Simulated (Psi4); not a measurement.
**Property calculation of SiN$_{2}$H$_{5}$OF**

The run: property calculation of SiN$_{2}$H$_{5}$OF, SMILES N[Si](N)(O)F. Method and program: PBE/6-31G*, RKS (Psi4 1.11).

The geometry comes from this level: PBE0-D4/def2-TZVP.

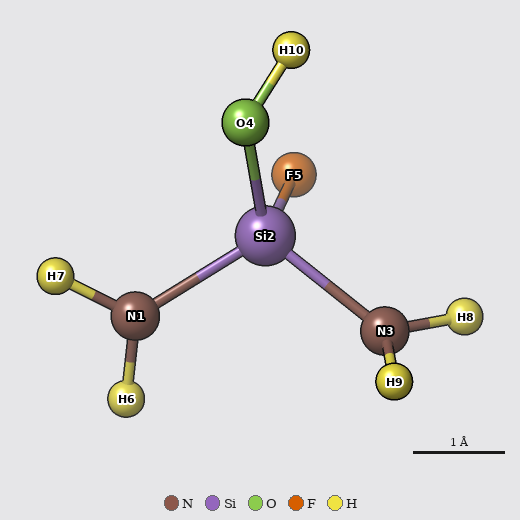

*The structure (ball-and-stick view, seen on its broad side; atoms are numbered from 1 in the order of the input).*

Bond lengths as drawn: F–Si 1.60 Å, H–N 1.00 to 1.01 Å, H–O 0.96 Å, N–Si 1.68 to 1.69 Å and O–Si 1.64 Å.

**Input (calc.py)**
```python
import psi4

psi4.set_memory(1600000000)
psi4.set_num_threads(1)
psi4.core.set_output_file('psi4.out', False)

m = psi4.geometry("""
0 1
N     -0.415800     1.495400    -0.024800
Si     0.063400    -0.096400    -0.298300
N     -0.488700    -1.065100     0.977800
O      1.671000     0.022600    -0.585100
F     -0.553900    -0.827100    -1.586600
H     -1.328300     1.723100     0.327300
H      0.046600     2.272000    -0.464100
H     -0.741200    -2.027100     0.831100
H     -0.238900    -0.873700     1.932500
H      2.068800    -0.674900    -1.106900
units angstrom
symmetry c1
""")

psi4.set_options({
    'basis': '6-31G*',
    'puream': True,
    'scf_type': 'pk',
    'dft_radial_points': 35,
    'dft_spherical_points': 110,
})

e_tot, wfn = psi4.energy('pbe', return_wfn=True)
psi4.oeprop(wfn, 'DIPOLE', 'QUADRUPOLE', 'MULLIKEN_CHARGES', 'LOWDIN_CHARGES')
print(f'pbe energy: {e_tot:.10f} Eh')
```

Machine: 1 thread of Intel Xeon @ 2.50GHz (Skylake/Cascade Lake), 16 GiB of memory available, shared host.

Run as:
```bash
python calc.py
```

**The program's output**
```
=> Loading Basis Set <=

    Name: 6-31G*
    Role: ORBITAL
    Keyword: BASIS

         ---------------------------------------------------------
                                   SCF
                              RKS Reference
                        1 Threads,   1525 MiB Core
         ---------------------------------------------------------

  ==> Geometry <==

    Molecular point group: c1
    Full point group: C1

    Geometry (in Angstrom), charge = 0, multiplicity = 1:

       Center              X                  Y                   Z               Mass
    ------------   -----------------  -----------------  -----------------  -----------------
         N           -0.469101106170     1.616222817441     0.318584967945    14.003074004430
         SI           0.010098893830     0.024422817441     0.045084967945    27.976926534650
         N           -0.542001106170    -0.944277182559     1.321184967945    14.003074004430
         O            1.617698893830     0.143422817441    -0.241715032055    15.994914619570
         F           -0.607201106170    -0.706277182559    -1.243215032055    18.998403162730
         H           -1.381601106170     1.843922817441     0.670684967945     1.007825032230
         H           -0.006701106170     2.392822817441    -0.120715032055     1.007825032230
         H           -0.794501106170    -1.906277182559     1.174484967945     1.007825032230
         H           -0.292201106170    -0.752877182559     2.275884967945     1.007825032230
         H            2.015498893830    -0.554077182559    -0.763515032055     1.007825032230

  Running in c1 symmetry.

  Rotational constants: A =      0.13658  B =      0.13106  C =      0.11501 [cm^-1]
  Rotational constants: A =   4094.47917  B =   3929.05103  C =   3448.04891 [MHz]
  Nuclear repulsion =  266.084717524050177

  Charge       = 0
  Multiplicity = 1
  Electrons    = 50
  Nalpha       = 25
  Nbeta        = 25

  ==> Algorithm <==

  SCF Algorithm Type is PK.
  DIIS enabled.
  MOM disabled.
  Fractional occupation disabled.
  Guess Type is SAD.
  Energy threshold   = 1.00e-06
  Density threshold  = 1.00e-06
  Integral threshold = 1.00e-12

  ==> Primary Basis <==

  Basis Set: 6-31G*
    Blend: 6-31G*
    Number of shells: 42
    Number of basis functions: 84
    Number of Cartesian functions: 89
    Spherical Harmonics?: true
    Max angular momentum: 2

  ==> DFT Potential <==

   => LibXC <=

    Version 7.1.2

   => Composite Functional: PBE <=

    PBE GGA Exchange-Correlation Functional

    Deriv               =              1
    GGA                 =           TRUE
    Meta                =          FALSE

    Exchange Hybrid     =          FALSE
    MP2 Hybrid          =          FALSE

   => Exchange Functionals <=

    1.0000     XC_GGA_X_PBE

   => Correlation Functionals <=

    1.0000     XC_GGA_C_PBE

   => LibXC Density Thresholds  <==

    XC_GGA_C_PBE:  1.00E-12
    XC_GGA_X_PBE:  1.00E-15

   => Molecular Quadrature <=

    Radial Scheme          =       TREUTLER
    Pruning Scheme         =           NONE
    Nuclear Scheme         =       TREUTLER

    Blocking Scheme        =         OCTREE
    BS radius alpha        =              1
    Pruning alpha          =              1
    Radial Points          =             35
    Spherical Points       =            110
    Total Points           =          37423
    Total Blocks           =            362
    Max Points             =            254
    Max Functions          =             82
    Weights Tolerance      =       1.00E-15

  ==> Integral Setup <==

  Using in-core PK algorithm.
   Calculation information:
      Number of atoms:                  10
      Number of AO shells:              42
      Number of primitives:            107
      Number of atomic orbitals:        89
      Number of basis functions:        84

      Integral cutoff                 1.00e-12
      Number of threads:                 1

  Performing in-core PK
  Using 12748470 doubles for integral storage.
  We computed 377119 shell quartets total.
  Whereas there are 408156 unique shell quartets.

  ==> DiskJK: Disk-Based J/K Matrices <==

    J tasked:                  Yes
    K tasked:                   No
    wK tasked:                  No
    Memory [MiB]:             1066
    Schwarz Cutoff:          1E-12

  Cached 100.0% of DFT collocation blocks in 0.076 [GiB].

  Minimum eigenvalue in the overlap matrix is 2.4641466095E-02.
  Reciprocal condition number of the overlap matrix is 5.6006434783E-03.
    Using symmetric orthogonalization.

  ==> Pre-Iterations <==

  SCF Guess: Superposition of Atomic Densities via on-the-fly atomic UHF (no occupation information).

   -------------------------
    Irrep   Nso     Nmo
   -------------------------
     A         84      84
   -------------------------
    Total      84      84
   -------------------------

  ==> Iterations <==

                        Total Energy        Delta E     RMS |[F,P]|

   @RKS iter SAD:  -576.25423160864852   -5.76254e+02   0.00000e+00
   @RKS iter   1:  -576.03818145048206    2.16050e-01   1.56068e-02 DIIS/ADIIS
   @RKS iter   2:  -574.71043528615940    1.32775e+00   2.44598e-02 DIIS/ADIIS
   @RKS iter   3:  -576.73139608430574   -2.02096e+00   2.21520e-03 DIIS/ADIIS
   @RKS iter   4:  -576.73662487165518   -5.22879e-03   1.86668e-03 DIIS/ADIIS
   @RKS iter   5:  -576.74433782513370   -7.71295e-03   2.43184e-04 DIIS/ADIIS
   @RKS iter   6:  -576.74453070227855   -1.92877e-04   6.77871e-05 DIIS
   @RKS iter   7:  -576.74454098013473   -1.02779e-05   3.45569e-05 DIIS
   @RKS iter   8:  -576.74454431015295   -3.33002e-06   5.93018e-06 DIIS
   @RKS iter   9:  -576.74454441747935   -1.07326e-07   8.48211e-07 DIIS
  Energy and wave function converged.

  ==> Post-Iterations <==

   Electrons on quadrature grid:
      Ntotal   =   49.9984294002 ; deviation = -1.571e-03

    Orbital Energies [Eh]
    ---------------------

    Doubly Occupied:

       1A    -65.446959     2A    -24.227762     3A    -18.749874
       4A    -13.964101     5A    -13.963629     6A     -5.080464
       7A     -3.493951     8A     -3.491827     9A     -3.490884
      10A     -1.047593    11A     -0.902786    12A     -0.771674
      13A     -0.753363    14A     -0.499007    15A     -0.449584
      16A     -0.442515    17A     -0.412558    18A     -0.383098
      19A     -0.374494    20A     -0.341313    21A     -0.318293
      22A     -0.287511    23A     -0.266115    24A     -0.211060
      25A     -0.207483

    Virtual:

      26A      0.030999    27A      0.070910    28A      0.080515
      29A      0.101686    30A      0.120906    31A      0.132103
      32A      0.161049    33A      0.172490    34A      0.192914
      35A      0.274599    36A      0.292181    37A      0.349017
      38A      0.360525    39A      0.479591    40A      0.585229
      41A      0.648139    42A      0.663218    43A      0.735036
      44A      0.755638    45A      0.805400    46A      0.840599
      47A      0.846136    48A      0.854901    49A      0.868364
      50A      0.921663    51A      0.923161    52A      0.970169
      53A      0.981917    54A      0.996097    55A      1.005706
      56A      1.035324    57A      1.136818    58A      1.175417
      59A      1.209464    60A      1.308703    61A      1.311496
      62A      1.333283    63A      1.466656    64A      1.608431
      65A      1.620904    66A      1.666868    67A      1.702213
      68A      1.749893    69A      1.766663    70A      1.783153
      71A      1.836673    72A      1.860889    73A      1.944880
      74A      2.019577    75A      2.054485    76A      2.084637
      77A      2.159243    78A      2.248406    79A      2.330985
      80A      2.336232    81A      2.399849    82A      2.483763
      83A      2.600268    84A      2.876321

    Final Occupation by Irrep:
              A
    DOCC [    25 ]
    NA   [    25 ]
    NB   [    25 ]

  @RKS Final Energy:  -576.74454441747935

   => Energetics <=

    Nuclear Repulsion Energy =            266.0847175240501770
    One-Electron Energy =               -1327.0441024715451022
    Two-Electron Energy =                 539.6624056310917013
    DFT Exchange-Correlation Energy =     -55.4475651010760444
    Empirical Dispersion Energy =           0.0000000000000000
    VV10 Nonlocal Energy =                  0.0000000000000000
    Total Energy =                       -576.7445444174793465

Computation Completed

Properties will be evaluated at   0.000000,   0.000000,   0.000000 [a0]

Properties computed using the SCF density matrix

 Multipole Moments:

 ------------------------------------------------------------------------------------
     Multipole            Electronic (a.u.)      Nuclear  (a.u.)        Total (a.u.)
 ------------------------------------------------------------------------------------

 L = 1.  Multiply by 2.5417464519 to convert [e a0] to [Debye]
 Dipole X            :         -0.1677122            0.1529633           -0.0147489
 Dipole Y            :         -1.7749053            1.6250527           -0.1498526
 Dipole Z            :         -3.8108794            4.2022754            0.3913960
 Magnitude           :                                                    0.4193616

 ------------------------------------------------------------------------------------

	total time  =          4 seconds =       0.07 minutes

Properties will be evaluated at   0.000000,   0.000000,   0.000000 [a0]
OEProp: No title given, name of density matrix used for the following properties is 'SCF density'

 Multipole Moments:

 ------------------------------------------------------------------------------------
     Multipole            Electronic (a.u.)      Nuclear  (a.u.)        Total (a.u.)
 ------------------------------------------------------------------------------------

 L = 1.  Multiply by 2.5417464519 to convert [e a0] to [Debye]
 Dipole X            :         -0.1677122            0.1529633           -0.0147489
 Dipole Y            :         -1.7749053            1.6250527           -0.1498526
 Dipole Z            :         -3.8108794            4.2022754            0.3913960
 Magnitude           :                                                    0.4193616

 L = 2.  Multiply by 1.3450342976 to convert [e a0^2] to [Debye ang]
 Quadrupole XX       :       -149.4327028          123.3436054          -26.0890974
 Quadrupole XY       :        -10.0736107            7.3164804           -2.7571303
 Quadrupole XZ       :         20.3297783          -23.0312770           -2.7014987
 Quadrupole YY       :       -174.1643490          152.9222037          -21.2421453
 Quadrupole YZ       :         -1.2057909           -0.2482820           -1.4540729
 Quadrupole ZZ       :       -149.8897260          124.7791282          -25.1105978
 Traceless XX        :          8.3962231          -10.3380404           -1.9418173
 Traceless YY        :        -16.3354231           19.2405579            2.9051349
 Traceless ZZ        :          7.9391999           -8.9025175           -0.9633176

 ------------------------------------------------------------------------------------
  Mulliken Charges: (a.u.)
   Center  Symbol    Alpha    Beta     Spin     Total
       1     N     3.91322  3.91322  0.00000 -0.82644
       2    SI     6.54564  6.54564  0.00000  0.90872
       3     N     3.91725  3.91725  0.00000 -0.83450
       4     O     4.32945  4.32945  0.00000 -0.65890
       5     F     4.67896  4.67896  0.00000 -0.35793
       6     H     0.33157  0.33157  0.00000  0.33686
       7     H     0.32993  0.32993  0.00000  0.34015
       8     H     0.33213  0.33213  0.00000  0.33574
       9     H     0.33280  0.33280  0.00000  0.33441
      10     H     0.28906  0.28906  0.00000  0.42189

   Total alpha = 25.00000, Total beta = 25.00000, Total charge =  0.00000

  Lowdin Charges: (a.u.)
   Center  Symbol    Alpha    Beta     Spin     Total
       1     N     3.80020  3.80020  0.00000 -0.60041
       2    SI     6.70063  6.70063  0.00000  0.59874
       3     N     3.80762  3.80762  0.00000 -0.61524
       4     O     4.24952  4.24952  0.00000 -0.49904
       5     F     4.62348  4.62348  0.00000 -0.24697
       6     H     0.37120  0.37120  0.00000  0.25760
       7     H     0.37037  0.37037  0.00000  0.25926
       8     H     0.37196  0.37196  0.00000  0.25609
       9     H     0.37189  0.37189  0.00000  0.25622
      10     H     0.33313  0.33313  0.00000  0.33373

  Total alpha = 25.00000, Total beta = 25.00000, Total charge =  0.00000
```

**Standard output**
```
pbe energy: -576.7445444175 Eh
```

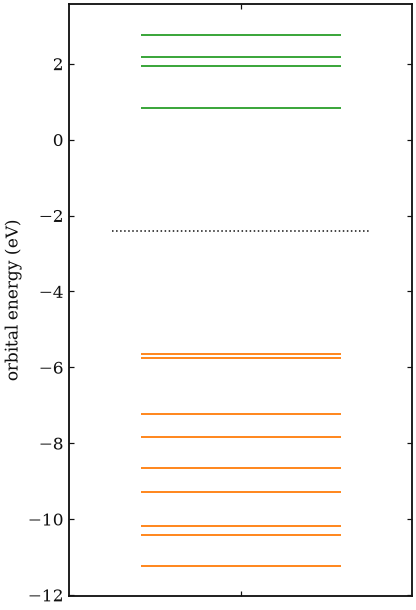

*Orbital energies near the frontier; the dotted line parts filled from empty levels, and levels within 0.02 eV of each other stand side by side.*

Highest filled −5.65 eV, lowest empty 0.84 eV, 6.49 eV apart.

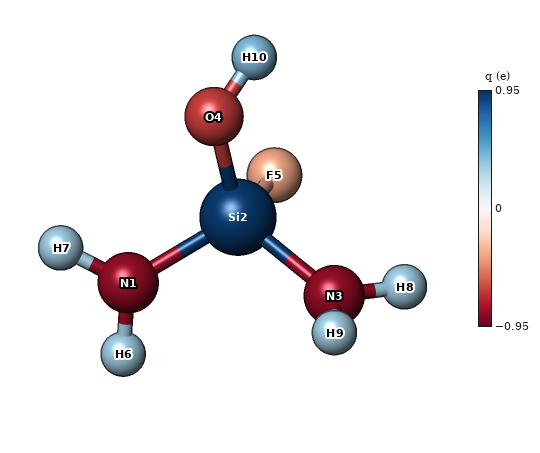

*Mulliken charges, as the colour of each atom (ball-and-stick view, seen on its broad side; atoms are numbered from 1 in the order of the input; Mulliken charges depend strongly on the basis).*

By element: N −0.83, Si +0.91, O −0.66, F −0.36 and H +0.33 to +0.42 e.

**Key numbers**

| quantity | value |
| --- | --- |
| outcome | converged |
| total energy | −576.744544 hartree |
| basis functions | 84 |
| HOMO | −5.65 eV |
| LUMO | 0.84 eV |
| dipole moment | 1.07 D |
| wall time | 5.1 s |
| peak memory | 0.37 GiB |
